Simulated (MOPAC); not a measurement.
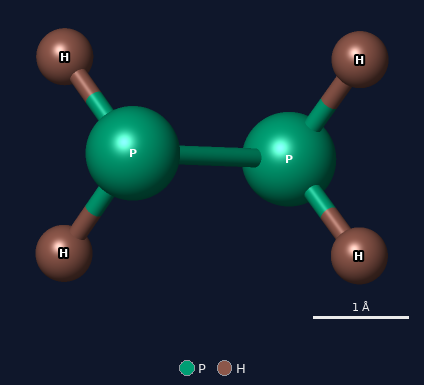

*The structure as given in the input (ball-and-stick view, seen at a tilt).*

Bond lengths as drawn: H–P 1.44 to 1.46 Å and P–P 2.24 Å.

## Geometry relaxation of P2H4 (part 1 of 2)

- system: P2H4
- method: PM6, closed shell (MOPAC 23.2.5)

The atoms were displaced at random from an optimised geometry.

## Input (job.mop)
```
PM6 DISP PRECISE SINGLET CYCLES=300 GNORM=0.02 GRADIENTS AUX(PRECISION=9) THREADS=1
H4P2 optimise

P 0.387161 1 -1.058774 1 -0.086442 1
P -0.391606 1 1.037245 1 0.087202 1
H -0.484091 1 -1.536837 1 0.951216 1
H -0.566071 1 -1.385750 1 -1.112770 1
H 0.503394 1 1.532173 1 -0.951405 1
H 0.561985 1 1.389852 1 1.110269 1
```

Run on 1 thread of Arm Neoverse N1, 98 GiB of memory available, shared host.

Run as:
```bash
mopac job.mop
```

## Log
```
MOPAC v23.2.5
PM6 CALCULATION RESULTS

 *  PM6        - The PM6 Hamiltonian to be used
 *  SINGLET    - SPIN STATE DEFINED AS A SINGLET
 *  PRECISE    - TIGHTER CRITERIA TO BE USED
 *  THREADS=1  - MULTI-THREADING NOT USED
 *  CYCLES=    - DO A MAXIMUM OF 300 STEPS
 *  GNORM      - EXIT WHEN GRADIENT NORM DROPS BELOW 0.020
 *  AUX        - OUTPUT AUXILIARY INFORMATION
 *  GRADIENTS  - ALL GRADIENTS TO BE PRINTED
 *  DISP       - PRINT DISPERSION AND HYDROGEN BOND ENERGIES
PM6 DISP PRECISE SINGLET CYCLES=300 GNORM=0.02 GRADIENTS AUX(PRECISION=9) THREADS=1
 H4P2 optimise

   ATOM   CHEMICAL          X               Y               Z
  NUMBER   SYMBOL      (ANGSTROMS)     (ANGSTROMS)     (ANGSTROMS)

     1       P          0.38716100  *  -1.05877400  *  -0.08644200  *
     2       P         -0.39160600  *   1.03724500  *   0.08720200  *
     3       H         -0.48409100  *  -1.53683700  *   0.95121600  *
     4       H         -0.56607100  *  -1.38575000  *  -1.11277000  *
     5       H          0.50339400  *   1.53217300  *  -0.95140500  *
     6       H          0.56198500  *   1.38985200  *   1.11026900  *

          CARTESIAN COORDINATES

    NO.       ATOM           X           Y           Z

     1         P          0.3872     -1.0588     -0.0864
     2         P         -0.3916      1.0372      0.0872
     3         H         -0.4841     -1.5368      0.9512
     4         H         -0.5661     -1.3858     -1.1128
     5         H          0.5034      1.5322     -0.9514
     6         H          0.5620      1.3899      1.1103

           Empirical Formula: H4 P2  =     6 atoms

      MOLECULAR POINT GROUP   :   C2h

 SINGLET STATE CALCULATION

      RHF CALCULATION, NO. OF DOUBLY OCCUPIED LEVELS = 7

          Geometry optimization using EF

          DIAGONAL MATRIX USED AS START HESSIAN
```

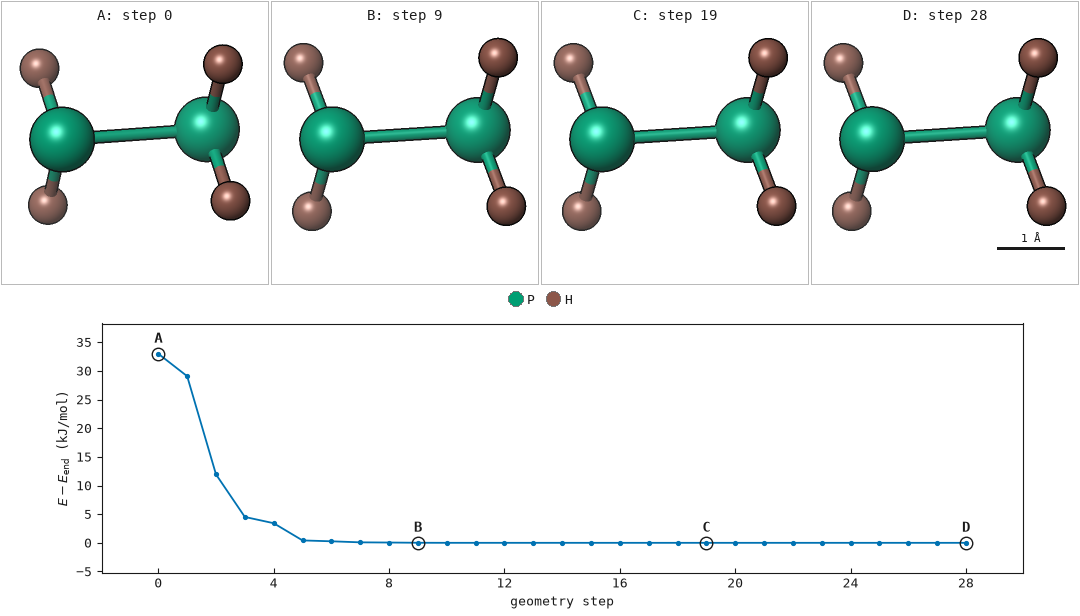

*Frames of the relaxation (ball-and-stick view, seen at a tilt) above the curves, on which the letters mark them (steps are counted from 0).*

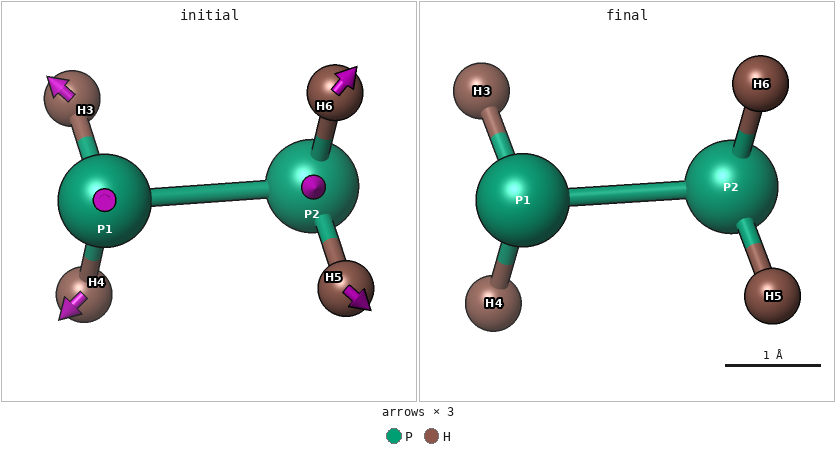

*Before (left) and after (right) the relaxation, at one scale (ball-and-stick view, seen at a tilt). The pink arrows give the displacements, magnified 3 times.*

After 28 geometry steps the energy has fallen by 33.0 kJ/mol. Largest force component: 1.3 eV/Å at the start, 0.00034 eV/Å at the end. H4 moves most after the best rigid fit: 0.13 Å. Largest moves by element: H 0.13 Å, P 0.12 Å. Distances before and after: P1–P2 2.243 → 2.216 Å, P1–H3 1.437 → 1.457 Å. Among the angles that change: H5–P2–H6 90.9° → 100.7°, H3–P1–H4 92.2° → 100.7°, P2–P1–H4 92.2° → 100.4°. (Atoms are counted from 1 in the order of the input.)

```
 CYCLE:     1 TIME:   0.000 TIME LEFT:  2.00D  GRAD.:    61.065 HEAT:  1.391845
 CYCLE:     2 TIME:   0.008 TIME LEFT:  2.00D  GRAD.:   107.417 HEAT: 0.4561037
 CYCLE:     3 TIME:   0.000 TIME LEFT:  2.00D  GRAD.:    50.539 HEAT: -3.638536
 CYCLE:     4 TIME:   0.008 TIME LEFT:  2.00D  GRAD.:    24.393 HEAT: -5.411831
 CYCLE:     5 TIME:   0.000 TIME LEFT:  2.00D  GRAD.:    46.870 HEAT: -5.673053
 CYCLE:     6 TIME:   0.000 TIME LEFT:  2.00D  GRAD.:    11.375 HEAT: -6.390683
 CYCLE:     7 TIME:   0.008 TIME LEFT:  2.00D  GRAD.:     9.178 HEAT: -6.427020
 CYCLE:     8 TIME:   0.000 TIME LEFT:  2.00D  GRAD.:     3.052 HEAT: -6.470740
 CYCLE:     9 TIME:   0.008 TIME LEFT:  2.00D  GRAD.:     2.367 HEAT: -6.478596
 CYCLE:    10 TIME:   0.000 TIME LEFT:  2.00D  GRAD.:     1.471 HEAT: -6.488254
 CYCLE:    11 TIME:   0.000 TIME LEFT:  2.00D  GRAD.:     0.716 HEAT: -6.490579
 CYCLE:    12 TIME:   0.008 TIME LEFT:  2.00D  GRAD.:     0.253 HEAT: -6.490791
 CYCLE:    13 TIME:   0.000 TIME LEFT:  2.00D  GRAD.:     0.122 HEAT: -6.490831
 CYCLE:    14 TIME:   0.000 TIME LEFT:  2.00D  GRAD.:     0.090 HEAT: -6.490863
 CYCLE:    15 TIME:   0.008 TIME LEFT:  2.00D  GRAD.:     0.094 HEAT: -6.490887
 CYCLE:    16 TIME:   0.000 TIME LEFT:  2.00D  GRAD.:     0.083 HEAT: -6.490900
 CYCLE:    17 TIME:   0.000 TIME LEFT:  2.00D  GRAD.:     0.070 HEAT: -6.490913
 CYCLE:    18 TIME:   0.008 TIME LEFT:  2.00D  GRAD.:     0.052 HEAT: -6.490922
 CYCLE:    19 TIME:   0.000 TIME LEFT:  2.00D  GRAD.:     0.033 HEAT: -6.490927
 CYCLE:    20 TIME:   0.000 TIME LEFT:  2.00D  GRAD.:     0.031 HEAT: -6.490929
 CYCLE:    21 TIME:   0.008 TIME LEFT:  2.00D  GRAD.:     0.041 HEAT: -6.490932
 CYCLE:    22 TIME:   0.000 TIME LEFT:  2.00D  GRAD.:     0.057 HEAT: -6.490936
 CYCLE:    23 TIME:   0.000 TIME LEFT:  2.00D  GRAD.:     0.074 HEAT: -6.490949
 CYCLE:    24 TIME:   0.008 TIME LEFT:  2.00D  GRAD.:     0.059 HEAT: -6.490968
 CYCLE:    25 TIME:   0.000 TIME LEFT:  2.00D  GRAD.:     0.078 HEAT: -6.490986
 CYCLE:    26 TIME:   0.000 TIME LEFT:  2.00D  GRAD.:     0.095 HEAT: -6.491004
 CYCLE:    27 TIME:   0.008 TIME LEFT:  2.00D  GRAD.:     0.064 HEAT: -6.491022
 CYCLE:    28 TIME:   0.000 TIME LEFT:  2.00D  GRAD.:     0.035 HEAT: -6.491030
 CYCLE:    29 TIME:   0.008 TIME LEFT:  2.00D  GRAD.:     0.018 HEAT: -6.491031

     GRADIENT =  0.01833 IS LESS THAN CUTOFF =  0.02000

 -------------------------------------------------------------------------------
 PM6 DISP PRECISE SINGLET CYCLES=300 GNORM=0.02 GRADIENTS AUX(PRECISION=9) THREADS=1
 H4P2 optimise

     GEOMETRY OPTIMISED USING EIGENVECTOR FOLLOWING (EF).
     SCF FIELD WAS ACHIEVED

                              PM6 CALCULATION

          FINAL HEAT OF FORMATION =         -6.49103 KCAL/MOL =     -27.15847 KJ/MOL

          TOTAL ENERGY            =      -7845.12118 KCAL/MOL = ELECTRONIC ENERGY + CORE-CORE REPULSION
          ENERGY OF ATOMS         =       7838.63015 KCAL/MOL
                              SUM =         -6.49103 KCAL/MOL
          DISPERSION ENERGY       =          0.00000 KCAL/MOL
                              SUM =         -6.49103 KCAL/MOL = FINAL HEAT OF FORMATION

          TOTAL ENERGY            =       -340.19665 EV
          ELECTRONIC ENERGY       =       -765.41725 EV
          CORE-CORE REPULSION     =        425.22060 EV
          COSMO AREA              =         93.50 SQUARE ANGSTROMS
          COSMO VOLUME            =         76.50 CUBIC ANGSTROMS

          GRADIENT NORM           =          0.01833          =       0.00748 PER ATOM
          IONIZATION POTENTIAL    =          8.879250 EV
          HOMO LUMO ENERGIES (EV) =         -8.879  2.154
          NO. OF FILLED LEVELS    =          7
          MOLECULAR WEIGHT        =         65.9791         POINT GROUP:  C2h

          MOLECULAR DIMENSIONS (Angstroms)

            Atom       Atom       Distance
            H     6    H     4     3.96729
            H     5    H     3     3.70128
            P     1    P     2     1.20836

          SCF CALCULATIONS        =         30

          WALL-CLOCK TIME         =      0.094 SECONDS
          COMPUTATION TIME        =      0.094 SECONDS

       FINAL  POINT  AND  DERIVATIVES

   PARAMETER     ATOM    TYPE            VALUE        GRADIENT
      1          1  P    CARTESIAN X     0.327983      0.006806  KCAL/ANGSTROM
      2          1  P    CARTESIAN Y    -1.062853     -0.006228  KCAL/ANGSTROM
      3          1  P    CARTESIAN Z    -0.084767     -0.007730  KCAL/ANGSTROM
      4          2  P    CARTESIAN X    -0.329207      0.006413  KCAL/ANGSTROM
      5          2  P    CARTESIAN Y     1.046942     -0.004606  KCAL/ANGSTROM
      6          2  P    CARTESIAN Z     0.084574      0.003164  KCAL/ANGSTROM
      7          3  H    CARTESIAN X    -0.404656     -0.002173  KCAL/ANGSTROM
      8          3  H    CARTESIAN Y    -1.656464      0.005211  KCAL/ANGSTROM
      9          3  H    CARTESIAN Z     1.026379      0.002396  KCAL/ANGSTROM
     10          4  H    CARTESIAN X    -0.485732     -0.004285  KCAL/ANGSTROM
     11          4  H    CARTESIAN Y    -1.502218      0.000369  KCAL/ANGSTROM
     12          4  H    CARTESIAN Z    -1.211093      0.001710  KCAL/ANGSTROM
     13          5  H    CARTESIAN X     0.405105     -0.000088  KCAL/ANGSTROM
     14          5  H    CARTESIAN Y     1.641197      0.002692  KCAL/ANGSTROM
     15          5  H    CARTESIAN Z    -1.025120     -0.000552  KCAL/ANGSTROM
     16          6  H    CARTESIAN X     0.482644     -0.006674  KCAL/ANGSTROM
     17          6  H    CARTESIAN Y     1.485783      0.002563  KCAL/ANGSTROM
     18          6  H    CARTESIAN Z     1.212431      0.001011  KCAL/ANGSTROM

   ATOM   CHEMICAL          X               Y               Z
  NUMBER   SYMBOL      (ANGSTROMS)     (ANGSTROMS)     (ANGSTROMS)

     1       P          0.32798284  *  -1.06285340  *  -0.08476714  *
     2       P         -0.32920680  *   1.04694175  *   0.08457350  *
     3       H         -0.40465623  *  -1.65646390  *   1.02637918  *
     4       H         -0.48573158  *  -1.50221818  *  -1.21109336  *
     5       H          0.40510490  *   1.64119707  *  -1.02512035  *
     6       H          0.48264389  *   1.48578294  *   1.21243106  *

                             CARTESIAN COORDINATES

   1    P        0.327982844    -1.062853397    -0.084767138
   2    P       -0.329206803     1.046941747     0.084573501
   3    H       -0.404656235    -1.656463899     1.026379183
   4    H       -0.485731577    -1.502218182    -1.211093358
   5    H        0.405104903     1.641197065    -1.025120352
   6    H        0.482643893     1.485782935     1.212431061

           Empirical Formula: H4 P2  =     6 atoms

      MOLECULAR POINT GROUP   :   C2h

                  EIGENVALUES
 -22.61210 -20.01946 -15.47832 -13.67110 -13.15673 -11.45161  -8.87925   2.15374
   3.57386   3.99870   4.31860   4.45730 128.28128 128.46486 131.29327 131.84694
 134.78538 137.28784 140.01569 140.35329 142.97598 143.12942

              NET ATOMIC CHARGES AND DIPOLE CONTRIBUTIONS
```
